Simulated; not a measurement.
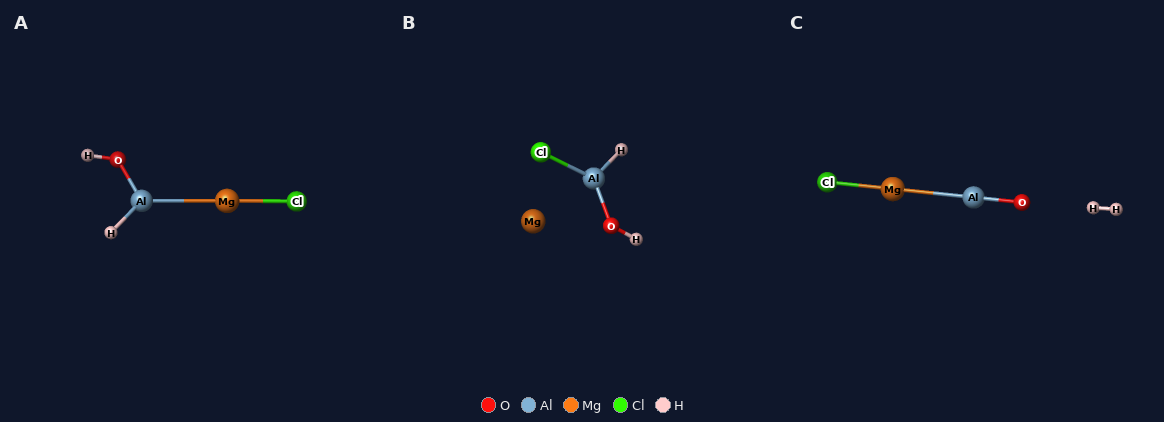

3 stationary structures of one formula. Geometries: PBE0-D4/def2-TZVP. Electronic energies: RHF-CCSD(T) (frozen core)/def2-TZVPP, without zero-point energy. No frequency run is at hand to confirm each as a minimum. Each is one conformer, not always the lowest.

### Rank them by energy, lowest first.

A is lowest (Cs); B lies 0.222 eV above it (C1), C lies 1.994 eV above it (C∞v).

Time and hardware: 3 timed runs behind this (CCSD(T)/def2-TZVPP; inputs of 6 atoms) took 52 to 61 s of wall time each, on 2 threads of Arm Neoverse V1. The hosts were shared, so the times are rough. The program was a development build.
